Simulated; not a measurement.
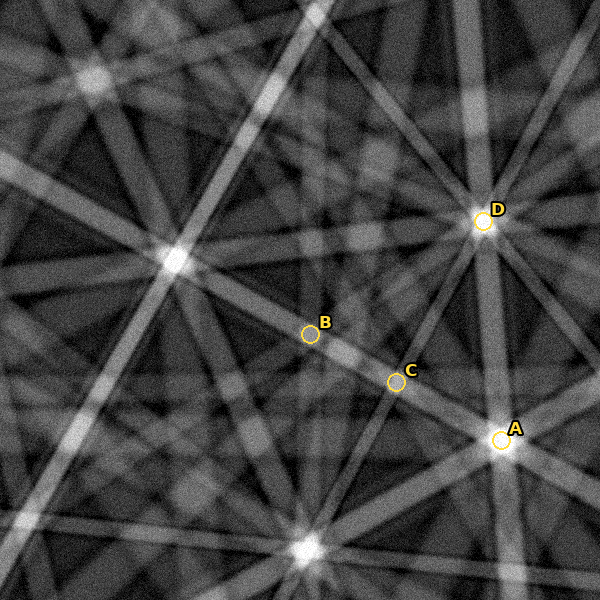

Simulated Kikuchi (electron backscatter) pattern at 20 kV: kinematic bands of width 2θ(Bragg) in gnomonic projection, seen from the camera side; the frame spans ±31° from its centre. Crystal: CmSe2, space group R-3m (No. 166), a = 4.364 Å, c = 17.741 Å (hexagonal axes). Structure: the geometry relaxed at fixed volume with DFT PBE+U, scalar-relativistic, plane waves, PAW; the starting structure was generated, so it need not be a known form of this composition.

```
atom  site  symmetry       x       y       z
  Cm    3a       -3m  0.0000  0.0000  0.0000
  Se    6c        3m  0.0000  0.0000  0.2506
```

Pole A is [001] and pole B is [121].

Index the poles C and D.

C is [122], 12.0° from A and 11.1° from B. D is [211], 23.1° from A and 22.6° from B.

Which band joins A and B, and how wide is it?

It comes from the planes common to both zones. The strongest order is 2 -1 0 with d = 2.182 Å, so the band is 2θ = 2.3° wide (λ = 0.0859 Å). Other orders of the same planes (4 -2 0) lie on the same centre line with other widths.

The PBE+U fixed-volume relaxation behind this (3 atoms in its input) took 96 s of wall time on 2 threads (processor not recorded). The program was a development build.
